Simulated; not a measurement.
Pa⁺ (Z = 91, 90 electrons); electrons: [Rn] 5f2 7s2 (open shells shared over both j by 2j + 1). Theory: Dirac Kohn-Sham, Slater X-alpha with alpha = 0.679, spin-unpolarised, spherical densities, finite nucleus (computed with the in-house radial solver).

Wanted: the number of electrons inside radius r (solid) and the radial density 4πr²ρ (dashed).

The count levels off at 90 electrons. Half of them lie within 0.341 bohr, 90 % within 1.46 bohr and 99 % within 3.93 bohr. The radial density has minima at 0.0183, 0.0755 and 0.212 bohr, where the count stands at 2.1, 10.9 and 30.1; these part the shells that the density resolves.

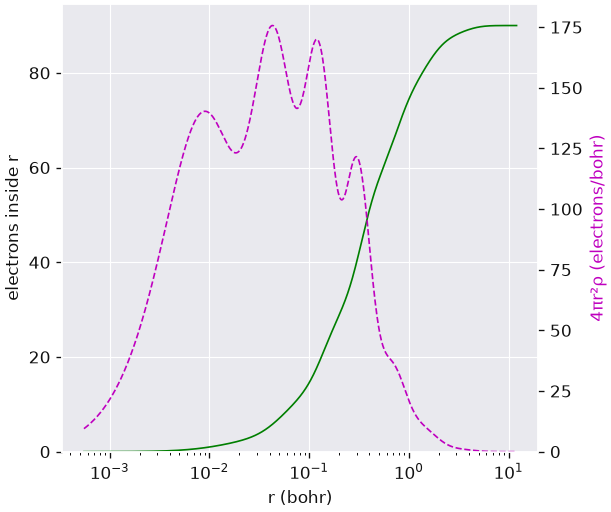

Timing: the run behind this took 0.18 s on one thread (processor not recorded).
